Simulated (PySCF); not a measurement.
C6MoO6 (Mo(CO)6)

The calculation's input:

```
{"job": {"xc": "PBE0", "basis": {"default": "pcJ-1", "Mo": "dyall-v2z"}, "rel": "sf", "two": true, "kind": "hnmr"}, "charge": 0, "multiplicity": 1}
Mo     0.002050     0.000580     0.001690
C     -0.014440     0.001170     1.981540
O     -0.032960     0.005610     3.115970
C      0.007730     0.010200    -1.977840
O      0.006910     0.022800    -3.112380
C      1.982020     0.002600     0.002770
O      3.116550    -0.003120    -0.007040
C     -1.977400    -0.013850    -0.011630
O     -3.111830    -0.027860    -0.024410
C     -0.006000     1.980270     0.007500
O     -0.011500     3.114850     0.013290
C      0.014290    -1.979360     0.002690
O      0.024590    -3.113880     0.007830
```

Run with:

```sh
OMP_NUM_THREADS=2 python heavy_run.py task.json out
```

Geometry: GFN2-xTB.

Method: PBE0/pcJ-1 Mo:dyall-v2z, SCF density, gas phase, X2C (PySCF 2.14.0).

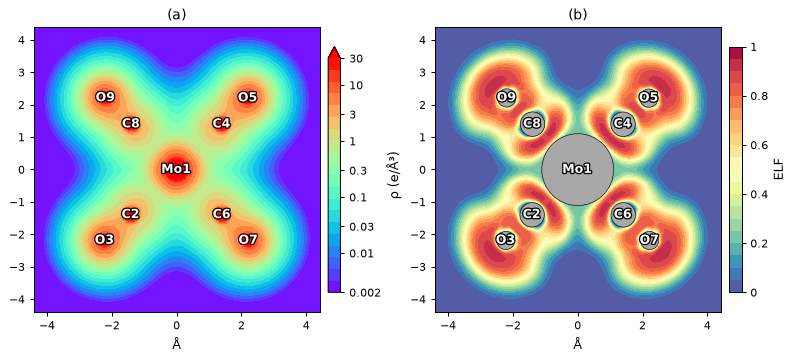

Figure 1. (a) electron density; (b) electron localisation function on the plane of atoms C4, Mo1 and C8. Grey discs cover the atomic cores in the ELF map.

### Interpret the plot.

Atoms in the plane: Mo, C and O.
C–O (1.13 Å): the density is about 4 e/Å³ at the midpoint; the ELF peaks at about 0.85 between the atoms; a short, multiple covalent bond.
C–Mo (1.98 Å): the density is about 0.87 e/Å³ at the midpoint; the ELF peaks at about 0.90 in the valence shell of C, 0.5 Å from its nucleus, and is about 0.20 at the midpoint.
The ELF also peaks beside O7, O3, O9 and O5, away from the bonds: lone-pair regions.

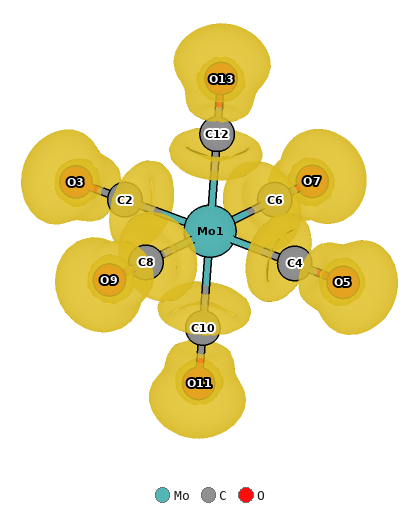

Figure 2. Isosurface of the ELF at 0.75 (yellow), seen at an oblique angle. Core shells and regions of very low density are left out.

### Where are the electrons localised?

The surface consists of six lobes of the valence shell of C pointing towards Mo (polar bonds) and six regions on O in which the atom's valence shell and bonds are merged.

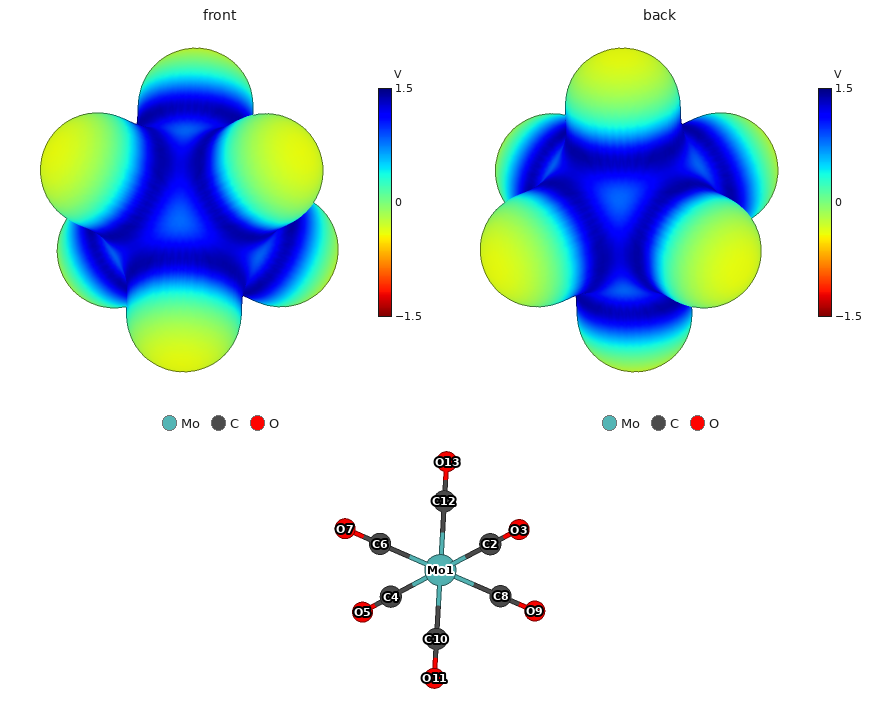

Figure 3. The molecular electrostatic potential painted on the density surface at 0.004 e/bohr³, seen from the front and from behind; the colour scale runs from red (negative) to blue (positive). The bare structure is drawn below in the same view.

### Describe the electrostatic potential map.

The most negative region (about −0.4 V) lies over the O atoms, the most positive (about +1.4 V) over the C atoms.

The PBE0/pcJ-1 Mo:dyall-v2z NMR shielding run behind this (13 atoms in its input) took 17 min (wall time) on 2 threads of Arm Neoverse V1, with a peak memory of 3.5 GiB. The host was shared with other jobs, which can slow a run.
